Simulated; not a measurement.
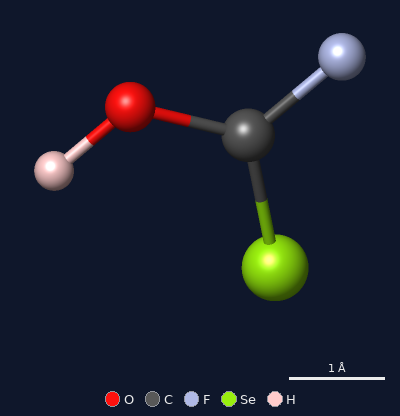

CHFOSe (coarse preliminary run), before the relaxation. A ball-and-stick model, seen at a tilt.

The start comes from a force field.

The calculation used an electronic-structure code, RKS PBE-D4/def2-SVP.

Input file:
```yaml
crystal:
  periodic: [false, false, false]
  atoms:
    - {symbol: O, position_ang: [0.264200, 0.985400, 0.114900]}
    - {symbol: C, position_ang: [0.219700, -0.360500, 0.118400]}
    - {symbol: F, position_ang: [1.236000, -1.021100, 0.652800]}
    - {symbol: Se, position_ang: [-1.106600, -1.197500, -0.604100]}
    - {symbol: H, position_ang: [-0.563400, 1.520000, -0.323500]}
basis:
  gaussian: {orbitals: def2-SVP}
hamiltonian: {xc: pbe, dispersion: d4}
relax: {f_tol: 0.03, max_steps: 200}
```

Launched with:
```bash
dft run in.yaml --threads 2 --pin off --events-out ev --progress --plain --max-ram 4352MiB
```

Where does the relaxation end?

Answer. After 4 accepted moves (5 points after the start) the energy has fallen by 0.613 eV. Largest force component: 2.7 eV/Å at the start, 0.023 eV/Å at the end. The line search rejected the trial step at point 2 of the run, counted from 0. The largest move after the best rigid fit is that of H5, 0.17 Å. By element the largest moves are H 0.17 Å, F 0.13 Å, Se 0.09 Å, C 0.07 Å, O 0.06 Å. Some distances before and after: O1–H5 1.078 → 0.982 Å, C2–Se4 1.727 → 1.785 Å, O1–C2 1.347 → 1.328 Å. Among the angles between lasting bonds that change: C2–O1–H5 118.1° → 106.0°, O1–C2–F3 118.3° → 108.5°, O1–C2–Se4 120.6° → 127.3°.

Step by step:

```json
{"step": "0", "E − E(0), eV": "0.0000", "largest force component, eV/Å": "2.6704", "note": ""}
{"step": "1", "E − E(0), eV": "-0.4828", "largest force component, eV/Å": "1.1394", "note": ""}
{"step": "2", "E − E(0), eV": "-0.4026", "largest force component, eV/Å": "1.8664", "note": "rejected"}
{"step": "3", "E − E(0), eV": "-0.6124", "largest force component, eV/Å": "0.1915", "note": ""}
{"step": "4", "E − E(0), eV": "-0.6127", "largest force component, eV/Å": "0.0897", "note": ""}
{"step": "5", "E − E(0), eV": "-0.6129", "largest force component, eV/Å": "0.0232", "note": ""}
```

The structure at the end:

```xyz
5

O     0.3154    0.9946    0.1492
C     0.1741   -0.3239    0.0817
F     1.2260   -0.8883    0.6497
Se   -1.1836   -1.2302   -0.6411
H    -0.4820    1.3741   -0.2810
```

The end point in the same view:

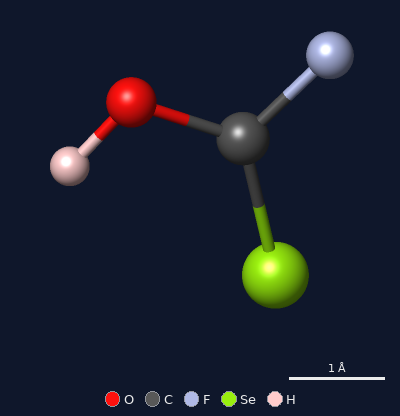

The run behind this (5 atoms in its input) took 9 s of wall time on 2 threads of Arm Neoverse V1. The host was shared, so the time is rough. The program was a development build.
